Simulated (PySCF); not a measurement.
# C4H7ClSi: core binding energies at several levels of theory, part 3 of 4

PySCF 2.14.0. Atoms count from 0. Earlier steps stand in the parts before.

### Step 7. X-ray photoelectron lines: HF, X2C

What the job is given:

```
{"job": {"kind": "xps", "xc": "HF"}, "charge": 0, "multiplicity": 1}
Si    -1.834042     0.105743     0.277733
C      0.022635     0.210707     0.622734
C      0.825952     1.099328    -0.306401
C      1.530699     0.064092    -0.786269
Cl     2.746039    -0.092407    -1.979922
C      0.877706    -0.980620     0.068497
H     -2.470328    -0.926337     1.154514
H     -2.046737    -0.269254    -1.154087
H     -2.488083     1.424692     0.540038
H      0.192296     0.403990     1.697429
H      0.814624     2.171517    -0.507867
H      1.530966    -1.455589     0.816708
H      0.327110    -1.764915    -0.477764
```

Method: delta-SCF UKS HF, pcX-2 on the ionised atom, pcseg-1 elsewhere, spin-free X2C.

Log:

```text
ground state, core basis on atom 0 (Si), 169 functions
  cycle   1  E = -905.67575835  |g| = 4.73e-01
  cycle   2  E = -905.74923105  |g| = 2.46e-01
  cycle   3  E = -905.76503058  |g| = 7.27e-02
  cycle   4  E = -905.76732379  |g| = 1.58e-02
  cycle   5  E = -905.76741727  |g| = 5.54e-03
  cycle   6  E = -905.76743527  |g| = 2.38e-03
  cycle   7  E = -905.76743845  |g| = 6.23e-04
  cycle   8  E = -905.76743879  |g| = 2.29e-04
  E(ground) = -905.76743879 Eh
hole in Si 1s of atom 0
  cycle   1  E = -836.82644861  |g| = 4.32e+00
  cycle   2  E = -837.77900316  |g| = 1.01e+00
  cycle   3  E = -837.87762866  |g| = 8.59e-02
  cycle   4  E = -837.87978512  |g| = 2.55e-02
  cycle   5  E = -837.88012099  |g| = 7.81e-03
  cycle   6  E = -837.88018282  |g| = 3.73e-03
  cycle   7  E = -837.88020467  |g| = 1.85e-03
  cycle   8  E = -837.88021406  |g| = 1.01e-03
  cycle   9  E = -837.88021709  |g| = 5.80e-04
  cycle  10  E = -837.88021824  |g| = 3.67e-04
  E(ion) = -837.88021824 Eh   <S^2> = 0.7552   hole on atom = 1.000   binding energy = 1847.305 eV
hole in Si 2p of atom 0
  cycle   1  E = -901.53796310  |g| = 1.20e+00
  cycle   2  E = -901.83011203  |g| = 3.96e-01
  cycle   3  E = -901.85915185  |g| = 3.56e-02
  cycle   4  E = -901.85985584  |g| = 1.88e-02
  cycle   5  E = -901.86009759  |g| = 7.42e-03
  cycle   6  E = -901.86018848  |g| = 4.24e-03
  cycle   7  E = -901.86022876  |g| = 2.03e-03
  cycle   8  E = -901.86024162  |g| = 1.17e-03
  cycle   9  E = -901.86024661  |g| = 8.95e-04
  cycle  10  E = -901.86024990  |g| = 8.11e-04
  cycle  11  E = -901.86025310  |g| = 7.83e-04
  cycle  12  E = -901.86025982  |g| = 7.39e-04
  cycle  13  E = -901.86027580  |g| = 6.37e-04
  cycle  14  E = -901.86029901  |g| = 4.09e-04
  cycle  15  E = -901.86030830  |g| = 1.85e-04
  E(ion) = -901.86030830 Eh   <S^2> = 0.7757   hole on atom = 1.002   binding energy = 106.318 eV
  2p3/2 = 106.125 eV   2p1/2 = 106.720 eV
ground state, core basis on atom 1 (C), 158 functions
  cycle   1  E = -905.70513719  |g| = 3.30e-02
  cycle   2  E = -905.70532219  |g| = 7.73e-03
  cycle   3  E = -905.70533783  |g| = 3.77e-03
  cycle   4  E = -905.70534206  |g| = 6.27e-04
  cycle   5  E = -905.70534230  |g| = 1.77e-04
  E(ground) = -905.70534230 Eh
hole in C 1s of atom 1
  cycle   1  E = -894.45607665  |g| = 1.51e+00
  cycle   2  E = -894.76175321  |g| = 8.84e-01
  cycle   3  E = -895.02767932  |g| = 1.24e-01
  cycle   4  E = -895.03460728  |g| = 2.82e-02
  cycle   5  E = -895.03527097  |g| = 1.73e-02
  cycle   6  E = -895.03570794  |g| = 1.04e-02
  cycle   7  E = -895.03601148  |g| = 3.94e-03
  cycle   8  E = -895.03605844  |g| = 2.09e-03
  cycle   9  E = -895.03607251  |g| = 1.83e-03
  cycle  10  E = -895.03608524  |g| = 1.77e-03
  cycle  11  E = -895.03610191  |g| = 1.74e-03
  cycle  12  E = -895.03612956  |g| = 1.72e-03
  cycle  13  E = -895.03619326  |g| = 1.67e-03
  cycle  14  E = -895.03643612  |g| = 1.46e-03
  cycle  15  E = -895.03639646  |g| = 1.12e-03
  cycle  16  E = -895.03643472  |g| = 1.45e-03
  cycle  17  E = -895.03643583  |g| = 9.10e-04
  cycle  18  E = -895.03645654  |g| = 1.26e-04
  cycle  19  E = -895.03645677  |g| = 8.17e-05
  E(ion) = -895.03645677 Eh   <S^2> = 0.8634   hole on atom = 1.000   binding energy = 290.315 eV
ground state, core basis on atom 2 (C), 158 functions
  cycle   1  E = -905.70498420  |g| = 3.03e-02
  cycle   2  E = -905.70511538  |g| = 6.93e-03
  cycle   3  E = -905.70512837  |g| = 3.08e-03
  cycle   4  E = -905.70513106  |g| = 5.12e-04
  cycle   5  E = -905.70513125  |g| = 1.81e-04
  E(ground) = -905.70513125 Eh
hole in C 1s of atom 2
  cycle   1  E = -894.44622105  |g| = 1.50e+00
  cycle   2  E = -894.71433207  |g| = 9.52e-01
  cycle   3  E = -895.02469679  |g| = 1.35e-01
  cycle   4  E = -895.03430155  |g| = 3.76e-02
  cycle   5  E = -895.03572758  |g| = 2.28e-02
  cycle   6  E = -895.03689873  |g| = 1.66e-02
  cycle   7  E = -895.03803513  |g| = 1.22e-02
  cycle   8  E = -895.03878309  |g| = 9.04e-03
  cycle   9  E = -895.03947613  |g| = 4.86e-03
  cycle  10  E = -895.03965478  |g| = 1.94e-03
  cycle  11  E = -895.03967334  |g| = 6.72e-04
  cycle  12  E = -895.03967480  |g| = 2.74e-04
  E(ion) = -895.03967480 Eh   <S^2> = 0.9488   hole on atom = 1.000   binding energy = 290.222 eV
ground state, core basis on atom 3 (C), 158 functions
  cycle   1  E = -905.70827368  |g| = 3.31e-02
  cycle   2  E = -905.70842458  |g| = 1.11e-02
  cycle   3  E = -905.70844806  |g| = 5.48e-03
  cycle   4  E = -905.70845555  |g| = 4.14e-04
  E(ground) = -905.70845555 Eh
hole in C 1s of atom 3
  cycle   1  E = -894.40337346  |g| = 1.51e+00
  cycle   2  E = -894.59898396  |g| = 1.06e+00
  cycle   3  E = -894.98196230  |g| = 1.59e-01
  cycle   4  E = -894.99509509  |g| = 4.39e-02
  cycle   5  E = -894.99694084  |g| = 2.53e-02
  cycle   6  E = -894.99841952  |g| = 1.88e-02
  cycle   7  E = -895.00003978  |g| = 1.43e-02
  cycle   8  E = -895.00120163  |g| = 1.05e-02
  cycle   9  E = -895.00224420  |g| = 5.38e-03
  cycle  10  E = -895.00243855  |g| = 2.14e-03
  cycle  11  E = -895.00245904  |g| = 9.32e-04
  cycle  12  E = -895.00246198  |g| = 4.73e-04
  E(ion) = -895.00246198 Eh   <S^2> = 1.0169   hole on atom = 1.000   binding energy = 291.325 eV
ground state, core basis on atom 4 (Cl), 169 functions
  cycle   1  E = -905.88578509  |g| = 1.17e-01
  cycle   2  E = -905.88606012  |g| = 1.41e-02
  cycle   3  E = -905.88608474  |g| = 6.15e-03
  cycle   4  E = -905.88609319  |g| = 1.61e-03
  cycle   5  E = -905.88609421  |g| = 5.74e-04
  cycle   6  E = -905.88609440  |g| = 1.70e-04
  E(ground) = -905.88609440 Eh
hole in Cl 1s of atom 4
  cycle   1  E = -800.66683513  |g| = 5.42e+00
  cycle   2  E = -801.75054823  |g| = 1.16e+00
  cycle   3  E = -801.88194020  |g| = 1.47e-01
  cycle   4  E = -801.88834153  |g| = 5.00e-02
  cycle   5  E = -801.88954948  |g| = 8.90e-03
  cycle   6  E = -801.88962742  |g| = 4.49e-03
  cycle   7  E = -801.88964775  |g| = 1.69e-03
  cycle   8  E = -801.88965303  |g| = 7.09e-04
  cycle   9  E = -801.88965394  |g| = 2.32e-04
  E(ion) = -801.88965394 Eh   <S^2> = 0.7529   hole on atom = 1.000   binding energy = 2829.887 eV
hole in Cl 2p of atom 4
  cycle   1  E = -897.84883367  |g| = 1.63e+00
  cycle   2  E = -898.24219633  |g| = 5.78e-01
  cycle   3  E = -898.30243688  |g| = 6.26e-02
  cycle   4  E = -898.30439946  |g| = 3.42e-02
  cycle   5  E = -898.30505907  |g| = 8.91e-03
  cycle   6  E = -898.30518782  |g| = 5.20e-03
  cycle   7  E = -898.30522256  |g| = 2.04e-03
  cycle   8  E = -898.30523162  |g| = 9.12e-04
  cycle   9  E = -898.30523417  |g| = 5.78e-04
  cycle  10  E = -898.30523544  |g| = 5.17e-04
  cycle  11  E = -898.30523655  |g| = 4.99e-04
  E(ion) = -898.30523655 Eh   <S^2> = 0.7620   hole on atom = 1.001   binding energy = 206.286 eV
  2p3/2 = 205.721 eV   2p1/2 = 207.327 eV
ground state, core basis on atom 5 (C), 158 functions
  cycle   1  E = -905.70339441  |g| = 3.39e-02
  cycle   2  E = -905.70358993  |g| = 8.67e-03
  cycle   3  E = -905.70360897  |g| = 3.91e-03
  cycle   4  E = -905.70361369  |g| = 7.53e-04
  cycle   5  E = -905.70361403  |g| = 2.39e-04
  E(ground) = -905.70361403 Eh
hole in C 1s of atom 5
  cycle   1  E = -894.44235901  |g| = 1.50e+00
  cycle   2  E = -894.76633446  |g| = 8.39e-01
  cycle   3  E = -895.00253380  |g| = 1.23e-01
  cycle   4  E = -895.00928187  |g| = 3.24e-02
  cycle   5  E = -895.01002960  |g| = 1.80e-02
  cycle   6  E = -895.01054188  |g| = 1.08e-02
  cycle   7  E = -895.01087047  |g| = 4.49e-03
  cycle   8  E = -895.01093779  |g| = 2.65e-03
  cycle   9  E = -895.01096244  |g| = 2.42e-03
  cycle  10  E = -895.01098244  |g| = 2.39e-03
  cycle  11  E = -895.01100197  |g| = 2.39e-03
  cycle  12  E = -895.01099224  |g| = 2.39e-03
  cycle  13  E = -895.01088185  |g| = 2.34e-03
  cycle  14  E = -895.01031323  |g| = 3.30e-03
  cycle  15  E = -895.01052745  |g| = 2.89e-03
  cycle  16  E = -895.01149776  |g| = 6.79e-03
  cycle  17  E = -895.01158952  |g| = 9.20e-03
  cycle  18  E = -895.01099599  |g| = 3.01e-03
  cycle  19  E = -895.01084553  |g| = 3.29e-03
  cycle  20  E = -895.01151761  |g| = 1.67e-03
  cycle  21  E = -895.01162052  |g| = 1.19e-03
  cycle  22  E = -895.01160164  |g| = 1.28e-03
  cycle  23  E = -895.01164332  |g| = 2.61e-04
  cycle  24  E = -895.01164370  |g| = 2.16e-04
  E(ion) = -895.01164370 Eh   <S^2> = 0.8962   hole on atom = 1.000   binding energy = 290.943 eV
```

It took 60 s on 1 thread of Arm Neoverse V1, shared host; peak memory 0.56 GiB.

The holes in one table. −ε is the ground-state orbital energy:

| hole | stands for | environment | ΔSCF (eV; 2p as the shell's mean) | −ε (eV) | ⟨S²⟩ |
| --- | --- | --- | --- | --- | --- |
| Si1s on Si0 | Si0 | silicon bonded to C, 3 H | 1847.31 | 1876.0 | 0.755 |
| Si2p on Si0 | Si0 | silicon bonded to C, 3 H | 106.32 | 115.1 | 0.776 |
| C1s on C1 | C1 | allylic sp3 CH bonded to Si | 290.32 (doubtful) | 306.1 | 0.863 |
| C1s on C2 | C2 | alkene CH | 290.22 (doubtful) | 306.4 | 0.949 |
| C1s on C3 | C3 | fully substituted alkene carbon bonded to Cl | 291.32 (doubtful) | 307.6 | 1.017 |
| Cl1s on Cl4 | Cl4 | chlorine bonded to C | 2829.89 | 2863.2 | 0.753 |
| Cl2p on Cl4 | Cl4 | chlorine bonded to C | 206.26 | 218.7 | 0.762 |
| C1s on C5 | C5 | allylic sp3 CH2 | 290.94 (doubtful) | 306.4 | 0.896 |

Doubtful: the ion did not converge, its hole moved, or its ⟨S²⟩ is well above 0.75.

With the spin-orbit splitting: Si0 2p3/2 106.13, 2p1/2 106.72 eV; Cl4 2p3/2 205.72, 2p1/2 207.33 eV. The table gives each 2p level as the mean over the whole 2p shell (two parts 2p3/2, one part 2p1/2), which differs a little from the single hole in the log.

### Step 8. X-ray photoelectron lines: SCAN, X2C

Same as in step 7 but for these lines:

```diff
@@ -1,2 +1,2 @@
-{"job": {"kind": "xps", "xc": "HF"}, "charge": 0, "multiplicity": 1}
+{"job": {"kind": "xps", "basis": "pcX-1"}, "charge": 0, "multiplicity": 1}
 Si    -1.834042     0.105743     0.277733
```

Method: delta-SCF UKS SCAN, pcX-1 on the ionised atom, pcseg-1 elsewhere, spin-free X2C.

Log:

```text
ground state, core basis on atom 0 (Si), 149 functions
  cycle   1  E = -908.09118788  |g| = 3.91e-01
  cycle   2  E = -908.03974872  |g| = 5.78e-01
  cycle   3  E = -908.12828561  |g| = 1.23e-01
  cycle   4  E = -908.13214502  |g| = 5.63e-02
  cycle   5  E = -908.13298599  |g| = 1.76e-02
  cycle   6  E = -908.13306514  |g| = 4.00e-03
  cycle   7  E = -908.13307414  |g| = 1.39e-03
  cycle   8  E = -908.13307195  |g| = 4.48e-04
  E(ground) = -908.13340393 Eh
hole in Si 1s of atom 0
  cycle   1  E = -839.20705224  |g| = 4.35e+00
  cycle   2  E = -838.97347275  |g| = 2.21e+00
  cycle   3  E = -839.51135466  |g| = 1.06e+00
  cycle   4  E = -840.16059362  |g| = 4.37e-01
  cycle   5  E = -840.21702368  |g| = 3.09e-01
  cycle   6  E = -840.26573577  |g| = 6.75e-02
  cycle   7  E = -840.26761827  |g| = 2.98e-02
  cycle   8  E = -840.26813847  |g| = 6.28e-03
  cycle   9  E = -840.26815920  |g| = 2.61e-03
  cycle  10  E = -840.26816283  |g| = 1.23e-03
  cycle  11  E = -840.26816453  |g| = 2.69e-04
  E(ion) = -840.27663556 Eh   <S^2> = 0.7523   hole on atom = 1.000   binding energy = 1846.477 eV
hole in Si 2p of atom 0
  cycle   1  E = -903.86345727  |g| = 1.23e+00
  cycle   2  E = -903.56453989  |g| = 1.17e+00
  cycle   3  E = -904.10230773  |g| = 3.53e-01
  cycle   4  E = -904.17123114  |g| = 1.76e-01
  cycle   5  E = -904.18232186  |g| = 1.04e-01
  cycle   6  E = -904.18806640  |g| = 2.05e-02
  cycle   7  E = -904.18828829  |g| = 7.33e-03
  cycle   8  E = -904.18831590  |g| = 2.36e-03
  cycle   9  E = -904.18832029  |g| = 1.14e-03
  cycle  10  E = -904.18832093  |g| = 3.88e-04
  E(ion) = -904.20014159 Eh   <S^2> = 0.7524   hole on atom = 1.002   binding energy = 107.030 eV
  2p3/2 = 106.826 eV   2p1/2 = 107.446 eV
ground state, core basis on atom 1 (C), 137 functions
  cycle   1  E = -908.03506027  |g| = 4.54e-02
  cycle   2  E = -908.03491452  |g| = 5.01e-02
  cycle   3  E = -908.03557611  |g| = 1.01e-02
  cycle   4  E = -908.03559944  |g| = 3.20e-03
  cycle   5  E = -908.03560002  |g| = 1.06e-03
  cycle   6  E = -908.03560155  |g| = 2.75e-04
  E(ground) = -908.07790598 Eh
hole in C 1s of atom 1
  cycle   1  E = -896.77020673  |g| = 1.52e+00
  cycle   2  E = -895.56305080  |g| = 2.12e+00
  cycle   3  E = -897.24559652  |g| = 4.53e-01
  cycle   4  E = -897.27770394  |g| = 3.58e-01
  cycle   5  E = -897.35077792  |g| = 9.91e-02
  cycle   6  E = -897.35522131  |g| = 3.00e-02
  cycle   7  E = -897.35567634  |g| = 9.92e-03
  cycle   8  E = -897.35573338  |g| = 3.64e-03
  cycle   9  E = -897.35574711  |g| = 1.68e-03
  cycle  10  E = -897.35575063  |g| = 1.08e-03
  cycle  11  E = -897.35575398  |g| = 6.42e-04
  cycle  12  E = -897.35575484  |g| = 4.37e-04
  E(ion) = -897.39651505 Eh   <S^2> = 0.7719   hole on atom = 1.000   binding energy = 290.655 eV
ground state, core basis on atom 2 (C), 137 functions
  cycle   1  E = -908.03551453  |g| = 4.42e-02
  cycle   2  E = -908.03458765  |g| = 7.33e-02
  cycle   3  E = -908.03590211  |g| = 1.45e-02
  cycle   4  E = -908.03595157  |g| = 6.24e-03
  cycle   5  E = -908.03596386  |g| = 8.54e-04
  cycle   6  E = -908.03596095  |g| = 2.49e-04
  E(ground) = -908.07854202 Eh
hole in C 1s of atom 2
  cycle   1  E = -896.77369157  |g| = 1.52e+00
  cycle   2  E = -895.47137676  |g| = 2.13e+00
  cycle   3  E = -897.22374233  |g| = 4.92e-01
  cycle   4  E = -897.28914718  |g| = 3.47e-01
  cycle   5  E = -897.35605835  |g| = 1.23e-01
  cycle   6  E = -897.36246447  |g| = 3.75e-02
  cycle   7  E = -897.36328687  |g| = 1.29e-02
  cycle   8  E = -897.36343298  |g| = 6.41e-03
  cycle   9  E = -897.36349470  |g| = 3.97e-03
  cycle  10  E = -897.36353669  |g| = 2.29e-03
  cycle  11  E = -897.36354342  |g| = 6.69e-04
  cycle  12  E = -897.36354289  |g| = 4.25e-04
  E(ion) = -897.40493742 Eh   <S^2> = 0.8040   hole on atom = 1.000   binding energy = 290.444 eV
ground state, core basis on atom 3 (C), 137 functions
  cycle   1  E = -908.03522489  |g| = 5.36e-02
  cycle   2  E = -908.03220792  |g| = 1.18e-01
  cycle   3  E = -908.03586389  |g| = 9.71e-03
  cycle   4  E = -908.03588270  |g| = 4.78e-03
  cycle   5  E = -908.03589140  |g| = 8.81e-04
  cycle   6  E = -908.03589189  |g| = 2.21e-04
  E(ground) = -908.07877227 Eh
hole in C 1s of atom 3
  cycle   1  E = -896.72949831  |g| = 1.52e+00
  cycle   2  E = -892.88501630  |g| = 2.69e+00
  cycle   3  E = -896.72756468  |g| = 8.64e-01
  cycle   4  E = -897.13625107  |g| = 5.32e-01
  cycle   5  E = -897.29650378  |g| = 2.03e-01
  cycle   6  E = -897.31543638  |g| = 9.98e-02
  cycle   7  E = -897.32028931  |g| = 2.40e-02
  cycle   8  E = -897.32064298  |g| = 8.83e-03
  cycle   9  E = -897.32074948  |g| = 5.20e-03
  cycle  10  E = -897.32081604  |g| = 3.76e-03
  cycle  11  E = -897.32085201  |g| = 1.97e-03
  cycle  12  E = -897.32086038  |g| = 9.85e-04
  cycle  13  E = -897.32085937  |g| = 3.16e-04
  E(ion) = -897.35975014 Eh   <S^2> = 0.8160   hole on atom = 1.000   binding energy = 291.679 eV
ground state, core basis on atom 4 (Cl), 149 functions
  cycle   1  E = -908.21400563  |g| = 3.15e-01
  cycle   2  E = -908.21374047  |g| = 5.36e-02
  cycle   3  E = -908.21175599  |g| = 9.65e-02
  cycle   4  E = -908.21424475  |g| = 1.27e-02
  cycle   5  E = -908.21427901  |g| = 3.71e-03
  cycle   6  E = -908.21428423  |g| = 4.05e-04
  E(ground) = -908.24301806 Eh
hole in Cl 1s of atom 4
  cycle   1  E = -803.00245398  |g| = 5.47e+00
  cycle   2  E = -802.83574109  |g| = 2.36e+00
  cycle   3  E = -802.97623762  |g| = 1.45e+00
  cycle   4  E = -804.09578665  |g| = 5.35e-01
  cycle   5  E = -804.21431939  |g| = 2.58e-01
  cycle   6  E = -804.24508188  |g| = 7.58e-02
  cycle   7  E = -804.24790740  |g| = 2.67e-02
  cycle   8  E = -804.24828547  |g| = 4.35e-03
  cycle   9  E = -804.24829297  |g| = 2.24e-03
  cycle  10  E = -804.24829752  |g| = 9.18e-04
  cycle  11  E = -804.24829688  |g| = 4.96e-04
  E(ion) = -804.28544961 Eh   <S^2> = 0.7528   hole on atom = 1.000   binding energy = 2828.830 eV
hole in Cl 2p of atom 4
  cycle   1  E = -900.13652270  |g| = 1.70e+00
  cycle   2  E = -899.60245514  |g| = 1.55e+00
  cycle   3  E = -900.14859772  |g| = 8.55e-01
  cycle   4  E = -900.57132872  |g| = 2.38e-01
  cycle   5  E = -900.59480965  |g| = 1.12e-01
  cycle   6  E = -900.60110101  |g| = 4.21e-02
  cycle   7  E = -900.60209558  |g| = 4.95e-03
  cycle   8  E = -900.60210693  |g| = 2.39e-03
  cycle   9  E = -900.60210874  |g| = 8.40e-04
  cycle  10  E = -900.60211022  |g| = 3.53e-04
  E(ion) = -900.63897636 Eh   <S^2> = 0.7515   hole on atom = 1.001   binding energy = 206.917 eV
  2p3/2 = 206.302 eV   2p1/2 = 207.946 eV
ground state, core basis on atom 5 (C), 137 functions
  cycle   1  E = -908.03509349  |g| = 3.15e-02
  cycle   2  E = -908.03493619  |g| = 3.83e-02
  cycle   3  E = -908.03527748  |g| = 5.33e-03
  cycle   4  E = -908.03527923  |g| = 4.95e-03
  cycle   5  E = -908.03528559  |g| = 1.23e-03
  cycle   6  E = -908.03528427  |g| = 1.61e-04
  E(ground) = -908.07739652 Eh
hole in C 1s of atom 5
  cycle   1  E = -896.76409545  |g| = 1.51e+00
  cycle   2  E = -895.72673885  |g| = 2.03e+00
  cycle   3  E = -897.23945252  |g| = 4.48e-01
  cycle   4  E = -897.26911538  |g| = 3.64e-01
  cycle   5  E = -897.33345753  |g| = 9.12e-02
  cycle   6  E = -897.33702727  |g| = 3.74e-02
  cycle   7  E = -897.33784566  |g| = 9.07e-03
  cycle   8  E = -897.33790238  |g| = 3.62e-03
  cycle   9  E = -897.33792224  |g| = 2.09e-03
  cycle  10  E = -897.33793052  |g| = 1.64e-03
  cycle  11  E = -897.33794062  |g| = 1.27e-03
  cycle  12  E = -897.33794865  |g| = 1.06e-03
  cycle  13  E = -897.33796364  |g| = 6.63e-04
  cycle  14  E = -897.33796895  |g| = 3.38e-04
  E(ion) = -897.37841723 Eh   <S^2> = 0.7764   hole on atom = 1.000   binding energy = 291.134 eV
```

Run time: 54 s. Hardware: 1 thread of Arm Neoverse V1, shared host; peak memory 0.47 GiB.

The holes in one table. −ε is the ground-state orbital energy:

| hole | stands for | environment | ΔSCF (eV; 2p as the shell's mean) | −ε (eV) | ⟨S²⟩ |
| --- | --- | --- | --- | --- | --- |
| Si1s on Si0 | Si0 | silicon bonded to C, 3 H | 1846.48 | 1793.4 | 0.752 |
| Si2p on Si0 | Si0 | silicon bonded to C, 3 H | 107.03 | 96.3 | 0.752 |
| C1s on C1 | C1 | allylic sp3 CH bonded to Si | 290.66 | 274.2 | 0.772 |
| C1s on C2 | C2 | alkene CH | 290.44 | 274.1 | 0.804 |
| C1s on C3 | C3 | fully substituted alkene carbon bonded to Cl | 291.68 | 275.3 | 0.816 |
| Cl1s on Cl4 | Cl4 | chlorine bonded to C | 2828.83 | 2764.0 | 0.753 |
| Cl2p on Cl4 | Cl4 | chlorine bonded to C | 206.85 | 193.7 | 0.752 |
| C1s on C5 | C5 | allylic sp3 CH2 | 291.13 | 274.3 | 0.776 |

With the spin-orbit splitting: Si0 2p3/2 106.83, 2p1/2 107.45 eV; Cl4 2p3/2 206.30, 2p1/2 207.95 eV. The table gives each 2p level as the mean over the whole 2p shell (two parts 2p3/2, one part 2p1/2), which differs a little from the single hole in the log.

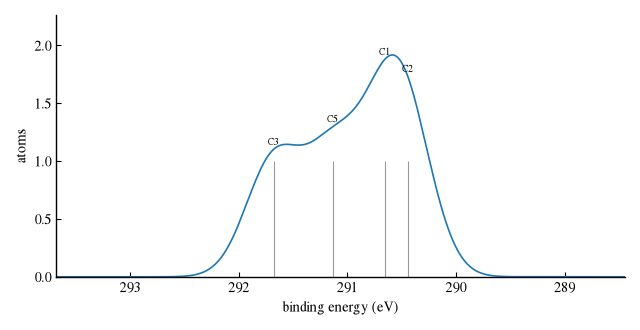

The C1s photoelectron lines, weighted by the number of atoms. Lines are broadened to a width of 0.60 eV (Gaussian).

(Continued in part 4 of 4.)
